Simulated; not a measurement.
```xyz
8

C    -2.1472   -0.2542   -0.7045
Al   -3.3450    1.3038   -0.7700
Cl   -3.5993    2.4140    1.0627
Zn   -1.8240    3.1058   -1.9344
H    -1.8475   -0.5943   -1.7033
H    -1.2419   -0.0744   -0.1148
H    -2.6829   -1.0871   -0.2264
H    -4.5442    1.4627   -1.8040
```

Geometry: B3LYP/6-31G*.

The calculation used isolated molecule in a Gaussian basis; Kohn-Sham density functional theory, functional PBE0.

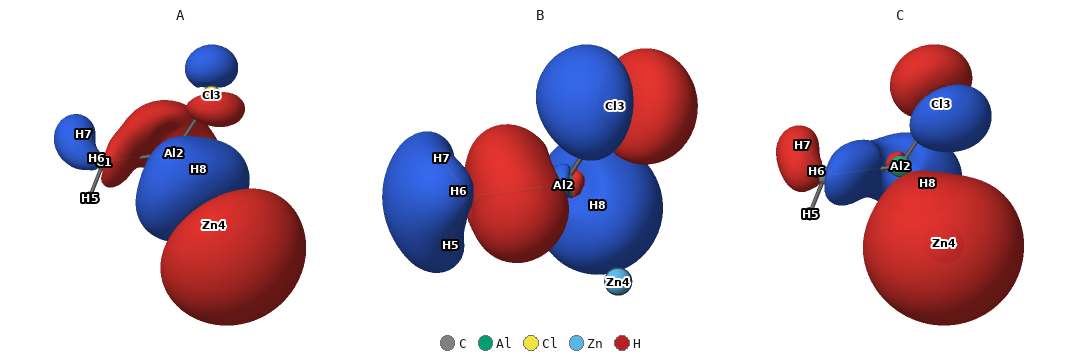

CH4AlClZn. Three frontier orbitals at ±0.06 Å⁻³ᐟ² (red and blue are the two phases), in no order.

Order the three orbitals by energy and name them.

Answer. B is the HOMO−1 (−7.84 eV). It lies mainly on C1 (about 30 %), Cl3 (about 25 %), Al2 (about 20 %) and H8 (about 20 %). C is the HOMO (−7.42 eV). Its weight (Hirshfeld) is mainly on Zn4 (about 65 %), Cl3 (about 15 %) and Al2 (about 10 %). A is the LUMO (−2.29 eV). It lies mainly on Zn4 (about 60 %) and Al2 (about 25 %).

What is the HOMO–LUMO gap?

Answer. 5.13 eV between the orbital energies.

Run time: the run behind this (8 atoms in its input) needed 31 s of wall time on one thread of Intel Xeon at 2.5 GHz (Skylake/Cascade Lake). The host was shared, so the time is rough. The program was a development build.
